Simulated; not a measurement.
# ScI₃ seen along its three axes

ScI₃ in the tetragonal space group I4/mcm; a = 7.698 Å and c = 11.377 Å. Cell and atoms were relaxed with PBEsol.

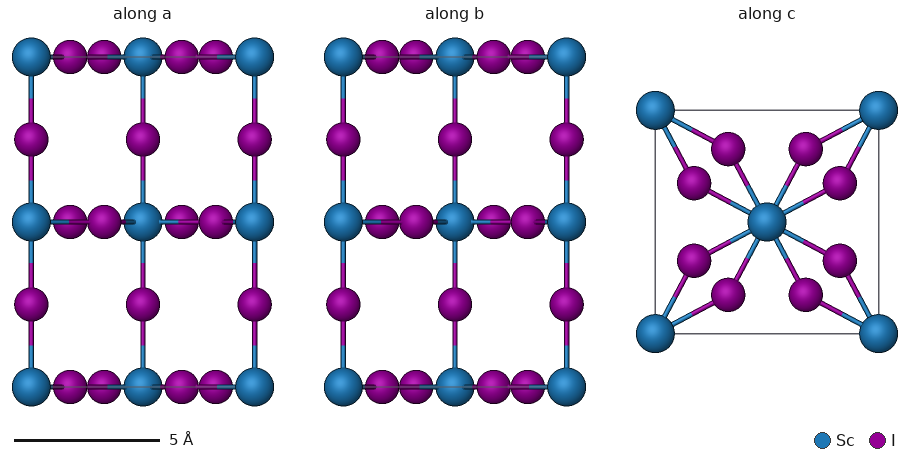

Down c the outline of the cell is a square, 7.70 Å on a side. The other two views show the cell's height c = 11.38 Å.

Atoms that lie behind one another merge in such a view: the 37 balls drawn show at 27 places down a, 27 places down b and 13 places down c.

This arrangement was built for the calculation; it isn't taken from a measured crystal.

The run (cell relaxation, PBEsol, ScI3, 8 atoms, k-mesh 6×6×6, cutoff 420 eV) took 14 s on 4 threads of Intel Xeon 6975P-C (Granite Rapids), shared host.
